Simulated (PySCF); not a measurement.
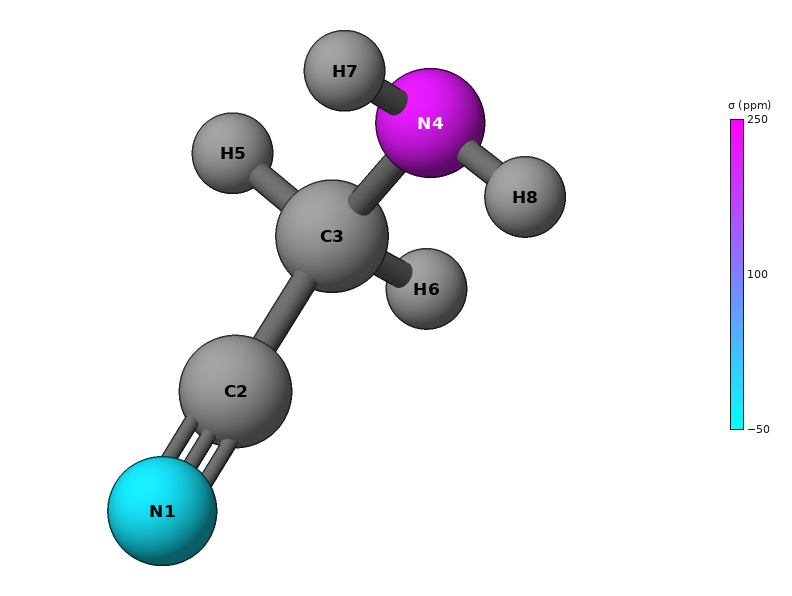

Atoms are coloured by their isotropic NMR shieldings (N only, the others grey). Computed geometry: PBE0-D3(BJ)/def2-TZVP optimisation. No frequency run is at hand to confirm it as a minimum. Method: GIAO WP04/pcSseg-2 NMR shielding, non-relativistic, IEF-PCM chloroform (PySCF 2.14.0).

List the isotropic NMR shieldings of the N atoms.

```csv
atom,σ (ppm)
N1,−22.6
N4,218.4
```

Cost: the WP04/pcSseg-2 NMR shielding run behind this (8 atoms in its input) needed 19 s (wall time) on one thread of Arm Neoverse N1, with a peak memory of 0.78 GiB. The host was shared with other jobs.
